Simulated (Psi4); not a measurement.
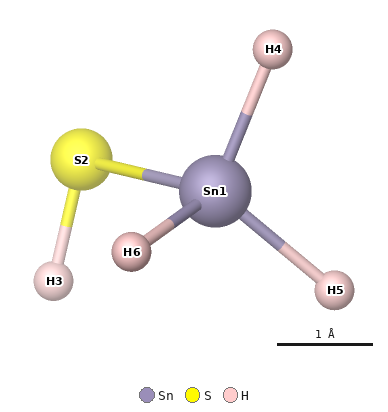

**Figure 1.** The structure as given in the input (ball-and-stick view, seen at a tilt; atoms are numbered from 1 in the order of the input). Sticks mark near contacts. Bond lengths as drawn: H–S 1.32 Å, H–Sn 1.66 to 1.68 Å and S–Sn 2.39 Å.

# Run report: SnH4S (charge +1), energy and gradient calculation

System: SnH4S (Sn(SH)H3), charge +1, multiplicity 2.
Method: HF/def2-TZVP, UHF, core potentials def2 (Psi4 1.11).

The geometry is that of the parent species in another charge or spin state. The geometry comes from this level: GFN2-xTB.

## Input (run_ase.py)
```python
import numpy as np
from ase.calculators.psi4 import Psi4
from ase import Atoms

mol = Atoms(['Sn', 'S', 'H', 'H', 'H', 'H'], positions=[
    [0.200320, -0.012540, -0.547580],
    [0.253630, 0.008640, 1.840730],
    [-1.059420, 0.065470, 1.998090],
    [1.781600, -0.013620, -1.062170],
    [-0.593590, 1.340570, -1.129870],
    [-0.582540, -1.388520, -1.099190],
])
calc = Psi4(atoms=mol, method='hf', basis='def2-TZVP', memory='1600MB', num_threads=1, charge=1, multiplicity=2, label='calc', reference='uhf')
calc.psi4.set_options({'puream': True, 'e_convergence': 1e-09, 'd_convergence': 1e-08, 'scf_type': 'pk', 'maxiter': 200})
mol.calc = calc

forces = mol.get_forces()
print(f'energy: {mol.get_potential_energy():.6f} eV')
print('forces / eV A^-1')
print(np.round(forces, 5))
```

Machine: 1 thread of Intel Xeon (Sapphire Rapids), 16 GiB of memory available, shared host.

Command:
```bash
python run_ase.py
```

## Log
```
gradient() will perform analytic gradient computation.

   => Loading Basis Set <=

    Name: DEF2-TZVP
    Role: ORBITAL
    Keyword: BASIS

    !!!  WARNING: ECP capability is in beta. Please check occupations closely.  !!!

         ---------------------------------------------------------
                                   SCF
                              UHF Reference
                        1 Threads,   1525 MiB Core
         ---------------------------------------------------------

  ==> Geometry <==

    Molecular point group: c1
    Full point group: C1

    Geometry (in Angstrom), charge = 1, multiplicity = 2:

       Center              X                  Y                   Z               Mass
    ------------   -----------------  -----------------  -----------------  -----------------
         SN          -0.002818237288    -0.004692914275    -0.495578293420   119.902201630000
         S            0.050491762712     0.016487085725     1.892731706580    31.972071174400
         H           -1.262558237288     0.073317085725     2.050091706580     1.007825032230
         H            1.578461762712    -0.005772914275    -1.010168293420     1.007825032230
         H           -0.796728237288     1.348417085725    -1.077868293420     1.007825032230
         H           -0.785678237288    -1.380672914275    -1.047188293420     1.007825032230

  Running in c1 symmetry.

  Rotational constants: A =      1.82933  B =      0.10855  C =      0.10737 [cm^-1]
  Rotational constants: A =  54842.07156  B =   3254.28120  C =   3218.88490 [MHz]
  Nuclear repulsion =  117.999332221613912

  Charge       = 1
  Multiplicity = 2
  Electrons    = 41
  Nalpha       = 21
  Nbeta        = 20

  ==> Algorithm <==

  SCF Algorithm Type is PK.
  DIIS enabled.
  MOM disabled.
  Fractional occupation disabled.
  Guess Type is SAD.
  Energy threshold   = 1.00e-09
  Density threshold  = 1.00e-08
  Integral threshold = 1.00e-12

  ==> Primary Basis <==

  Basis Set: DEF2-TZVP
    Blend: DEF2-TZVP
    Number of shells: 45
    Number of basis functions: 111
    Number of Cartesian functions: 125
    Spherical Harmonics?: true
    Max angular momentum: 3

  Core potential: DEF2-TZVP
    Number of shells: 4
    Number of ECP primitives: 18
    Number of ECP core electrons: 28
    Max angular momentum: 3

  ==> Integral Setup <==

  Using in-core PK algorithm.
   Calculation information:
      Number of atoms:                   6
      Number of AO shells:              45
      Number of primitives:             80
      Number of atomic orbitals:       125
      Number of basis functions:       111

      Integral cutoff                 1.00e-12
      Number of threads:                 1

  Performing in-core PK
  Using 38644872 doubles for integral storage.
  We computed 482317 shell quartets total.
  Whereas there are 536130 unique shell quartets.

  ==> DiskJK: Disk-Based J/K Matrices <==

    J tasked:                  Yes
    K tasked:                  Yes
    wK tasked:                  No
    Memory [MiB]:             1144
    Schwarz Cutoff:          1E-12

  Minimum eigenvalue in the overlap matrix is 3.9377943230E-03.
  Reciprocal condition number of the overlap matrix is 8.2624079780E-04.
    Using symmetric orthogonalization.

  ==> Pre-Iterations <==

  SCF Guess: Superposition of Atomic Densities via on-the-fly atomic UHF (no occupation information).

 WARNING: Atomic UHF is not converging! Try casting from a smaller basis or call Rob at CCMST.
   -------------------------
    Irrep   Nso     Nmo
   -------------------------
     A        111     111
   -------------------------
    Total     111     111
   -------------------------

  ==> Iterations <==

                        Total Energy        Delta E     RMS |[F,P]|

   @UHF iter SAD:  -611.55744126923480   -6.11557e+02   0.00000e+00
   @UHF iter   1:  -612.82323653531591   -1.26580e+00   3.55811e-03 DIIS/ADIIS
   @UHF iter   2:  -612.89217839472383   -6.89419e-02   1.56279e-03 DIIS/ADIIS
   @UHF iter   3:  -612.90636310256889   -1.41847e-02   4.00863e-04 DIIS/ADIIS
   @UHF iter   4:  -612.91031088992509   -3.94779e-03   1.63572e-04 DIIS/ADIIS
   @UHF iter   5:  -612.91127226450590   -9.61375e-04   6.08214e-05 DIIS
   @UHF iter   6:  -612.91142016176968   -1.47897e-04   3.08891e-05 DIIS
   @UHF iter   7:  -612.91145674279926   -3.65810e-05   1.84171e-05 DIIS
   @UHF iter   8:  -612.91147248903223   -1.57462e-05   8.19267e-06 DIIS
   @UHF iter   9:  -612.91147563597121   -3.14694e-06   2.80886e-06 DIIS
   @UHF iter  10:  -612.91147598167026   -3.45699e-07   1.43580e-06 DIIS
   @UHF iter  11:  -612.91147608801123   -1.06341e-07   1.01883e-06 DIIS
   @UHF iter  12:  -612.91147616714034   -7.91291e-08   7.59284e-07 DIIS
   @UHF iter  13:  -612.91147624932182   -8.21815e-08   3.67514e-07 DIIS
   @UHF iter  14:  -612.91147626619670   -1.68749e-08   1.60106e-07 DIIS
   @UHF iter  15:  -612.91147626819202   -1.99532e-09   6.10438e-08 DIIS
   @UHF iter  16:  -612.91147626835846   -1.66438e-10   2.20408e-08 DIIS
   @UHF iter  17:  -612.91147626837437   -1.59162e-11   1.10743e-08 DIIS
   @UHF iter  18:  -612.91147626837767   -3.29692e-12   5.70377e-09 DIIS
  Energy and wave function converged.

  ==> Post-Iterations <==

   @Spin Contamination Metric:   1.569281476E-02
   @S^2 Expected:                7.500000000E-01
   @S^2 Observed:                7.656928148E-01
   @S   Expected:                5.000000000E-01
   @S   Observed:                5.000000000E-01

    Orbital Energies [Eh]
    ---------------------

    Alpha Occupied:

       1A    -92.283939     2A     -9.288180     3A     -6.984339
       4A     -6.965321     5A     -6.964327     6A     -6.078182
       7A     -4.271442     8A     -4.265234     9A     -4.264924
      10A     -1.544214    11A     -1.537398    12A     -1.536580
      13A     -1.528485    14A     -1.528396    15A     -1.291872
      16A     -0.893985    17A     -0.828298    18A     -0.761013
      19A     -0.703849    20A     -0.642830    21A     -0.641054

    Alpha Virtual:

      22A     -0.113820    23A     -0.083114    24A     -0.049495
      25A     -0.046556    26A     -0.020415    27A      0.013916
      28A      0.016902    29A      0.035667    30A      0.058398
      31A      0.080645    32A      0.109083    33A      0.139223
      34A      0.146305    35A      0.156931    36A      0.196634
      37A      0.259533    38A      0.276360    39A      0.280856
      40A      0.320874    41A      0.350751    42A      0.352058
      43A      0.362663    44A      0.402884    45A      0.432801
      46A      0.455591    47A      0.560927    48A      0.663340
      49A      0.681901    50A      0.682899    51A      0.710783
      52A      0.744672    53A      0.796419    54A      0.796938
      55A      0.926348    56A      0.927628    57A      0.934192
      58A      1.008335    59A      1.116449    60A      1.119751
      61A      1.211997    62A      1.214686    63A      1.246979
      64A      1.350586    65A      1.426887    66A      1.448859
      67A      1.467546    68A      1.525217    69A      1.551401
      70A      1.572472    71A      1.629240    72A      1.733640
      73A      1.746636    74A      1.750031    75A      1.759692
      76A      1.783920    77A      1.796437    78A      1.841024
      79A      1.845724    80A      1.861648    81A      1.863727
      82A      1.892113    83A      1.936427    84A      2.069223
      85A      2.182522    86A      2.215994    87A      2.349485
      88A      2.381788    89A      2.399008    90A      2.489155
      91A      2.501886    92A      2.504017    93A      2.543644
      94A      2.568625    95A      2.580155    96A      2.586858
      97A      2.698054    98A      2.920894    99A      2.944876
     100A      2.947869   101A      2.966830   102A      3.844490
     103A      9.209448   104A      9.318200   105A      9.463836
     106A     19.141815   107A     36.887541   108A     37.326268
     109A     37.329558   110A     37.337748   111A    113.911595

    Beta Occupied:

       1A    -92.273053     2A     -9.277382     3A     -6.959100
       4A     -6.958193     5A     -6.940153     6A     -6.078167
       7A     -4.271484     8A     -4.264852     9A     -4.264758
      10A     -1.543849    11A     -1.536645    12A     -1.535727
      13A     -1.528502    14A     -1.528496    15A     -1.199861
      16A     -0.889929    17A     -0.808350    18A     -0.686168
      19A     -0.641419    20A     -0.640497

    Beta Virtual:

      21A     -0.262771    22A     -0.106031    23A     -0.076748
      24A     -0.049424    25A     -0.032937    26A     -0.012690
      27A      0.017105    28A      0.020109    29A      0.039482
      30A      0.071395    31A      0.099239    32A      0.111863
      33A      0.145222    34A      0.166330    35A      0.194471
      36A      0.254840    37A      0.262853    38A      0.301119
      39A      0.305110    40A      0.323884    41A      0.360326
      42A      0.371318    43A      0.393989    44A      0.413326
      45A      0.450576    46A      0.464162    47A      0.571354
      48A      0.663486    49A      0.683414    50A      0.684979
      51A      0.721694    52A      0.758400    53A      0.800150
      54A      0.804325    55A      0.927702    56A      0.933761
      57A      0.935674    58A      1.008983    59A      1.115887
      60A      1.120557    61A      1.213943    62A      1.214702
      63A      1.250096    64A      1.379150    65A      1.435925
      66A      1.477581    67A      1.500108    68A      1.560432
      69A      1.569125    70A      1.595289    71A      1.659525
      72A      1.744765    73A      1.751021    74A      1.759274
      75A      1.769054    76A      1.813246    77A      1.830664
      78A      1.844232    79A      1.862655    80A      1.864813
      81A      1.867997    82A      1.925042    83A      1.945049
      84A      2.072308    85A      2.202317    86A      2.218729
      87A      2.352580    88A      2.386259    89A      2.399172
      90A      2.489271    91A      2.503034    92A      2.505140
      93A      2.547305    94A      2.569251    95A      2.583039
      96A      2.587836    97A      2.699256    98A      2.922880
      99A      2.948463   100A      2.950700   101A      2.967109
     102A      3.844726   103A      9.249774   104A      9.323618
     105A      9.469956   106A     19.157039   107A     36.887473
     108A     37.326244   109A     37.329427   110A     37.337739
     111A    113.911592

    Final Occupation by Irrep:
              A
    DOCC [    20 ]
    SOCC [     1 ]
    NA   [    21 ]
    NB   [    20 ]

  @UHF Final Energy:  -612.91147626837767

   => Energetics <=

    Nuclear Repulsion Energy =            117.9993322216139120
    One-Electron Energy =               -1153.1911682745617327
    Two-Electron Energy =                 422.2803597845701233
    Total Energy =                       -612.9114762683776689

  UHF NO Occupations:
  HONO-2 :   19  A 1.9992875
  HONO-1 :   20  A 1.9938074
  HONO-0 :   21  A 1.0000000
  LUNO+0 :   22  A 0.0061926
  LUNO+1 :   23  A 0.0007125
  LUNO+2 :   24  A 0.0004617
  LUNO+3 :   25  A 0.0003742

Computation Completed

Properties will be evaluated at   0.000000,   0.000000,   0.000000 [a0]

Properties computed using the SCF density matrix

 Multipole Moments:

 ------------------------------------------------------------------------------------
     Multipole            Electronic (a.u.)      Nuclear  (a.u.)        Total (a.u.)
 ------------------------------------------------------------------------------------

 L = 1.  Multiply by 2.5417464519 to convert [e a0] to [Debye]
 Dipole X            :          0.5429744           -0.9838594           -0.4408850
 Dipole Y            :         -0.3346223            0.3700794            0.0354571
 Dipole Z            :        -32.9544233           34.5741489            1.6197256
 Magnitude           :                                                    1.6790318

 ------------------------------------------------------------------------------------

	total time  =          5 seconds =       0.08 minutes

         ------------------------------------------------------------
                                   SCF GRAD
         ------------------------------------------------------------

  ==> Geometry <==

    Molecular point group: c1
    Full point group: C1

    Geometry (in Angstrom), charge = 1, multiplicity = 2:

       Center              X                  Y                   Z               Mass
    ------------   -----------------  -----------------  -----------------  -----------------
         SN          -0.002818237288    -0.004692914275    -0.495578293420   119.902201630000
         S            0.050491762712     0.016487085725     1.892731706580    31.972071174400
         H           -1.262558237288     0.073317085725     2.050091706580     1.007825032230
         H            1.578461762712    -0.005772914275    -1.010168293420     1.007825032230
         H           -0.796728237288     1.348417085725    -1.077868293420     1.007825032230
         H           -0.785678237288    -1.380672914275    -1.047188293420     1.007825032230

  Nuclear repulsion =  117.999332221613912

  ==> Basis Set <==

  Basis Set: DEF2-TZVP
    Blend: DEF2-TZVP
    Number of shells: 45
    Number of basis functions: 111
    Number of Cartesian functions: 125
    Spherical Harmonics?: true
    Max angular momentum: 3

  Core potential: DEF2-TZVP
    Number of shells: 4
    Number of ECP primitives: 18
    Number of ECP core electrons: 28
    Max angular momentum: 3

  ==> DirectJKGrad: Integral-Direct SCF Gradients <==

    Gradient:                    1
    J tasked:                  Yes
    K tasked:                  Yes
    wK tasked:                  No
    Integrals threads:           1
    Schwarz Cutoff:          1E-12

  -Total Gradient:
     Atom            X                  Y                   Z
    ------   -----------------  -----------------  -----------------
       1       -0.000572863294     0.001505963535     0.064169195362
       2       -0.006104428679    -0.000100160662    -0.037215124620
       3        0.008566526146    -0.000363393696    -0.004409041470
       4       -0.010745697462    -0.000109641274    -0.005744542390
       5        0.004664273453    -0.007620716944    -0.008189809315
       6        0.004192189836     0.006687949041    -0.008610677573

	total time  =          9 seconds =       0.15 minutes
```

## Standard output
```
energy: -16678.170780 eV
forces / eV A^-1
[[ 0.02946 -0.07744 -3.29971]
 [ 0.3139   0.00515  1.91368]
 [-0.44051  0.01869  0.22672]
 [ 0.55257  0.00564  0.2954 ]
 [-0.23985  0.39187  0.42114]
 [-0.21557 -0.34391  0.44278]]
```

## Results in brief

- outcome: converged
- total energy: −612.911476 hartree
- basis functions: 111
- largest force: 3.301 eV/Å
- ⟨S²⟩: 0.766
- wall time: 16 s
- peak memory: 0.52 GiB
